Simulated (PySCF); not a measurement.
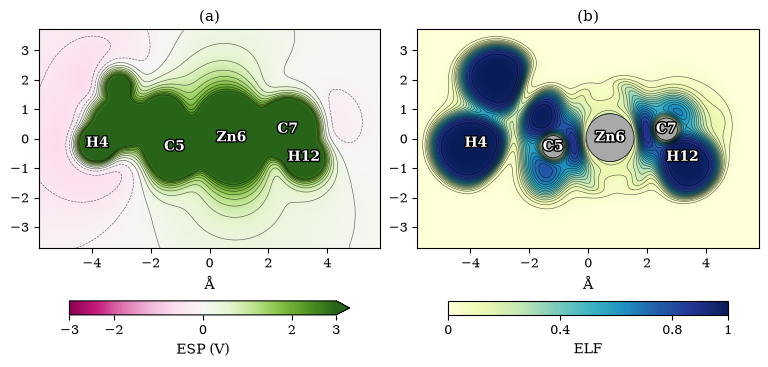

BH3···C2H6Zn (SMILES B.[CH3][Zn][CH3]). (a) electrostatic potential; (b) electron localisation function on the plane of atoms Zn6, C7 and H12. Grey discs cover the atomic cores in the ELF map.

Geometry: PBE0-D3(BJ)/def2-SVPD.

Computed with wB97M-D3(BJ)/def2-SVPD, SCF density, gas phase (PySCF).

The calculation's input:

```
{"job": {"kind": "inter", "xc": "wB97M-D3(BJ)", "basis": "def2-SVPD", "pairs": false}, "charge": 0, "multiplicity": 1, "parts": [{"atoms": "0-3", "charge": 0, "multiplicity": 1}, {"atoms": "4-12", "charge": 0, "multiplicity": 1}]}
B      0.077136     0.252978    -0.473534
H     -0.593099    -0.741953    -0.652218
H     -0.453056     1.186544     0.078301
H      1.271696     0.118048    -0.397502
C      0.191989     1.181370    -2.544291
Zn    -0.874815     1.674348    -4.107382
C     -1.905419     2.158672    -5.673906
H      0.395057     2.075730    -1.944734
H     -0.484672     0.445007    -2.035116
H      1.130508     0.692456    -2.828458
H     -1.882499     1.357401    -6.428976
H     -1.513476     3.070373    -6.150800
H     -2.961127     2.345197    -5.423346
```

Launched as:

```sh
OMP_NUM_THREADS=1 python cluster_run.py task.json out
```

**What does the map show?**

- Atoms in the plane: H, C and Zn.
- C–Zn (1.94 Å): the ELF peaks at about 0.90 in the valence shell of C, 0.7 Å from its nucleus, and is about 0.45 at the midpoint.
- C–H (1.10 Å): the ELF climbs to about 1 towards the hydrogen, as it does in any bond to H; an ordinary covalent bond to hydrogen.
- Outside the dense part of the complex the potential is most negative (−0.7 V) near H2, which lies off the plane.

Run time: the PySCF run behind this (13 atoms in its input) needed 54 s on one thread of Arm Neoverse V2, with a peak memory of 0.61 GiB. The host was shared with other jobs.
